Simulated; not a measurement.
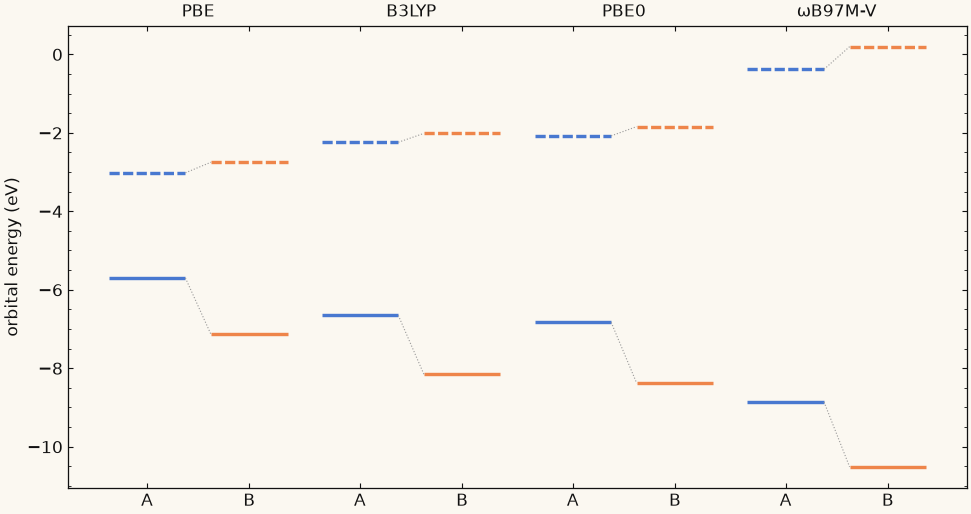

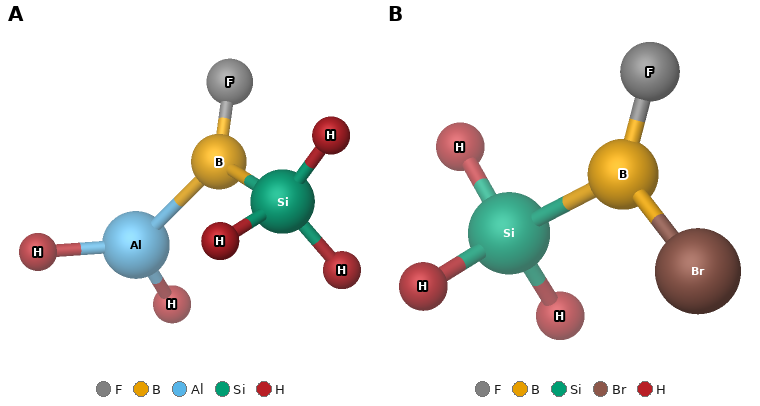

One change: A, AlBSiH₅F (SMILES F[B]([AlH2])[SiH3]), becomes B, BSiH₃BrF (SMILES FB([SiH3])Br). AlH₂ on B is replaced by Br. HOMO (solid) and LUMO (dashed) computed in def2-TZVPP at PBE0-D4/def2-TZVP geometries, both minima by their frequencies, gas phase. Empty levels above zero depend strongly on the basis.

Q: What does the change do to HOMO and LUMO?

A: PBE: the HOMO falls by 1.44 eV, the LUMO rises by 0.27 eV, and the separation goes from 2.68 to 4.39 eV. B3LYP: the HOMO falls by 1.50 eV, the LUMO rises by 0.23 eV, and the separation goes from 4.41 to 6.14 eV. PBE0: the HOMO falls by 1.55 eV, the LUMO rises by 0.24 eV, and the separation goes from 4.75 to 6.54 eV. ωB97M-V: the HOMO falls by 1.65 eV, the LUMO rises by 0.58 eV, and the separation goes from 8.48 to 10.71 eV.

Q: Do the functionals agree on the effect?

A: They agree on the direction for both levels; the HOMO shift lies between −1.65 and −1.44 eV and the LUMO shift between 0.23 and 0.58 eV, while the separations themselves differ by up to 6.3 eV between functionals.
